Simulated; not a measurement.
Atomic calculation, with input and output: Pa⁺

System: the Pa⁺ ion in the configuration [Rn] 5f2 7s2 (high spin).
Method: non-relativistic Kohn-Sham, PBE, spin-polarised, spherical densities, point nucleus (the in-house radial solver).

**The input**
```
Z 91
configuration [Rn] 5f2 7s2 6d0 7p0
relativity non-relativistic
functional pbe,pbe
spin polarised
nucleus point
```

Energies in input and log are in hartree, lengths in bohr.

The run was one of a batch that the task file lists, launched with:
```bash
python <driver script> task.json out
```

**The program's output**
```
1s      1   1.0000       -3608.80274503
2s      1   1.0000        -624.44867270
2p      1   3.0000        -603.88808590
3s      1   1.0000        -156.82204899
3p      1   3.0000        -146.79716319
3d      1   5.0000        -128.07259881
4s      1   1.0000         -39.40218408
4p      1   3.0000         -34.80002348
4d      1   5.0000         -26.22970326
4f      1   7.0000         -14.38513415
5s      1   1.0000          -8.77601867
5p      1   3.0000          -7.01900864
5d      1   5.0000          -3.96655836
5f      1   2.0000          -0.61565276
6s      1   1.0000          -1.57979110
6p      1   3.0000          -1.08491019
7s      1   1.0000          -0.32185298
6d      1   0.0000          -0.38940260
7p      1   0.0000          -0.22214515
1s      2   1.0000       -3608.80275606
2s      2   1.0000        -624.44823663
2p      2   3.0000        -603.88787881
3s      2   1.0000        -156.81315213
3p      2   3.0000        -146.78903863
3d      2   5.0000        -128.06674887
4s      2   1.0000         -39.39892412
4p      2   3.0000         -34.79652666
4d      2   5.0000         -26.22542186
4f      2   7.0000         -14.37817004
5s      2   1.0000          -8.74189558
5p      2   3.0000          -6.98213825
5d      2   5.0000          -3.92405837
5f      2   0.0000          -0.57185020
6s      2   1.0000          -1.54498707
6p      2   3.0000          -1.05670797
7s      2   1.0000          -0.31771851
6d      2   0.0000          -0.37638195
7p      2   0.0000          -0.21960535
Etot -25010.923349630328
Ekin 25005.836395625738
Encl -59307.280313750656
Eh 9717.726622448481
Exc -427.2060539538897
err 1.2558991323067509e-08
it 14
```

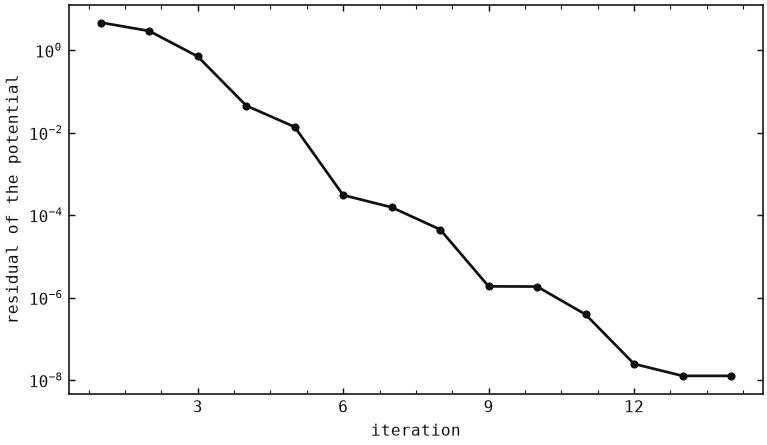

*Convergence: residual of the potential against the iteration.*

The residual falls almost steadily, with no more than small rises or pauses. It goes from 4.7 to 1.3×10⁻⁸ in 14 steps.

**Slater integrals of the outer shells (hartree)**

| integral | value |
| --- | --- |
| F0(7s,7s) | 0.2155 |
| F0(7s,5f) | 0.2729 |
| G3(7s,5f) | 0.0138 |
| F0(7s,6p) | 0.2637 |
| G1(7s,6p) | 0.0194 |
| F0(7s,6s) | 0.2670 |
| G0(7s,6s) | 0.0116 |
| F0(7s,6d) | 0.2487 |

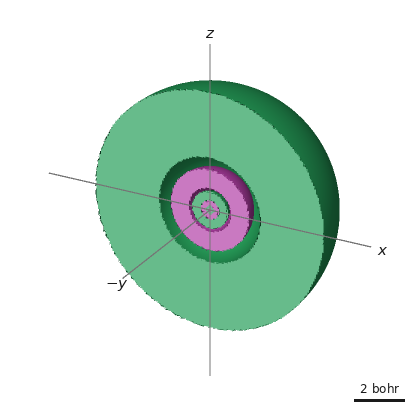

*One occupied orbital of up spin is shown. The surface of constant |ψ| that holds about 80 % of the electron is drawn, green where ψ is positive and pink where it is negative, with the half in front of the xz plane cut away and the cut face painted. The radial function comes from the spherical calculation and is multiplied by a real spherical harmonic; the overall sign is chosen so that the largest lobe of P(r) is positive.*

It is 7s of up spin. It has no angular node and 6 radial nodes, at r = 0.0211, 0.0780, 0.192, 0.413, 0.876 and 2.02 bohr; only the outer 2 can be made out at this scale. The outermost maximum of P² lies at 3.80 bohr, ⟨r⟩ = 4.18 bohr, 90 % of the charge lies within 5.93 bohr, and the eigenvalue is −8.76 eV, with 1 electron in the shell for this spin.

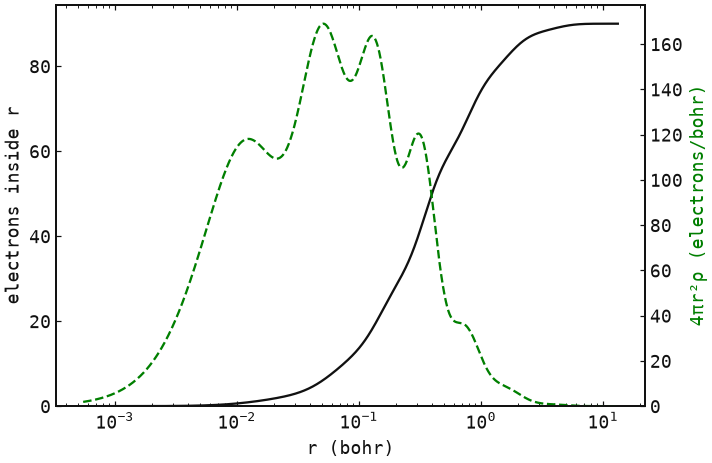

*The number of electrons inside radius r (solid) and the radial density 4πr²ρ (dashed).*

The count levels off at 90 electrons. Half of them lie within 0.349 bohr, 90 % within 1.50 bohr and 99 % within 4.29 bohr. The radial density has minima at 0.0211, 0.0851 and 0.226 bohr, where the count stands at 1.9, 11.4 and 30.9; these part the shells that the density resolves.

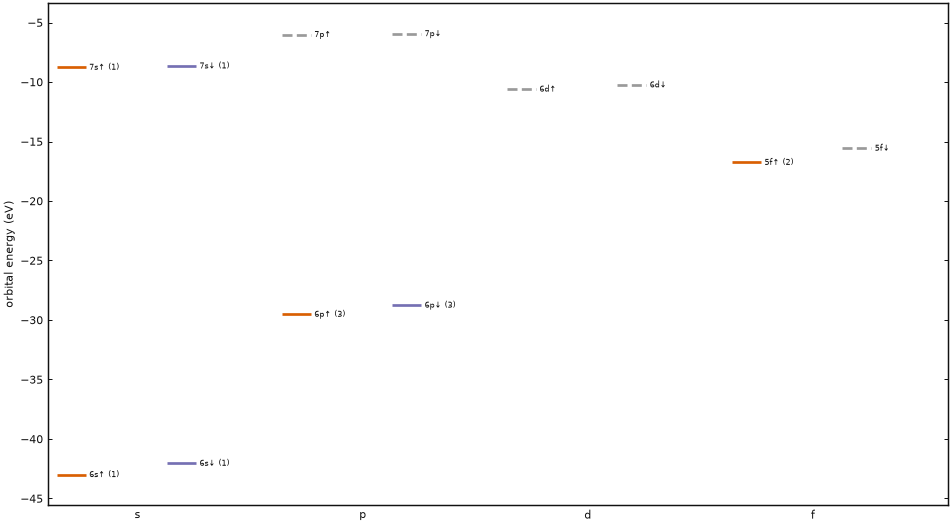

*The outer levels are drawn by angular momentum (occupations in brackets, up spins at the left of each column and down spins at the right, empty levels dashed).*

The highest occupied level is 7s down at −8.65 eV. The highest 5 occupied levels, from the top down, are 7s down (−8.65 eV), 7s up (−8.76 eV), 5f up (−16.8 eV), 6p down (−28.8 eV), 6p up (−29.5 eV). The lowest empty level drawn is 5f down at −15.6 eV, below the highest occupied one, so this filling isn't the aufbau one. The largest exchange splitting (down less up) among the shells drawn in both spins is that of 5f, 1.19 eV. The order isn't aufbau: the empty 5f down, 6d up and 6d down levels lie under the highest occupied one.

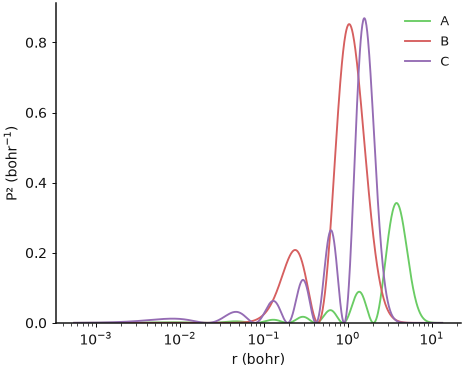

*The radial probability densities P² of 6s up, 5f up and 7s up.*

A is 7s up; B is 5f up; C is 6s up. 5f up: outer maximum at 1.04 bohr, ⟨r⟩ = 1.35 bohr, 1 node, eigenvalue −16.8 eV; 6s up: outer maximum at 1.57 bohr, ⟨r⟩ = 1.71 bohr, 5 nodes, eigenvalue −43.0 eV; 7s up: outer maximum at 3.80 bohr, ⟨r⟩ = 4.18 bohr, 6 nodes, eigenvalue −8.76 eV.

**Results in brief**

- outcome: converged
- total energy: −25010.9233 hartree
- kinetic energy: 25005.8364 hartree
- electron–nucleus energy: −59307.2803 hartree
- Hartree energy: 9717.7266 hartree
- exchange–correlation energy: −427.206054 hartree
- radius at density 0.001 e/bohr³: 5.31 bohr
- SCF iterations: 14
- hardware: 1 thread of Intel Xeon, 108 GiB of memory available, shared host

**Notes**

Relativity is left out, which matters for an atom this heavy.

Cost: the run behind this needed 0.3 s (wall time) on one thread of Intel Xeon Platinum 8488C. The machine was shared with other jobs, which can slow a run.
